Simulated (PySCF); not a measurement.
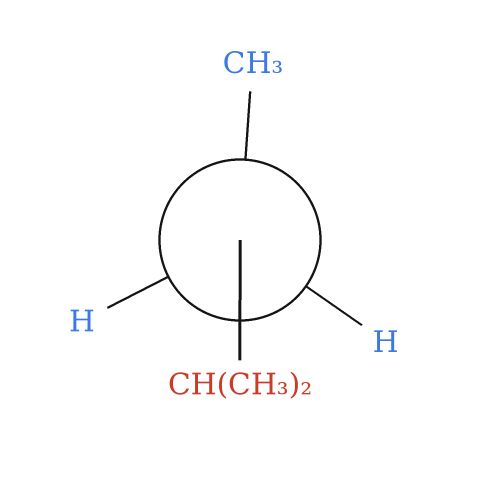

A Newman projection along the O–C bond, oxygen in front; angles are drawn as computed, but eclipsed bonds slightly apart. The geometry was computed by an optimisation with PBE0-D3(BJ)/def2-SVP. No frequency run is at hand to confirm it as a minimum.

**Which molecule is it?**

C5H12O, CCOC(C)C

**What is the torsion angle from the front CH(CH3)2 to the back CH3? The sign is positive where the front bond must turn clockwise to cover the back bond.**

−176°, antiperiplanar (anti).

Cost: the PBE0-D3(BJ)/def2-SVP geometry optimisation behind this (18 atoms in its input) needed 59 s on one thread of Arm Neoverse V2, with a peak memory of 0.61 GiB. The host was shared with other jobs, which can slow a run.
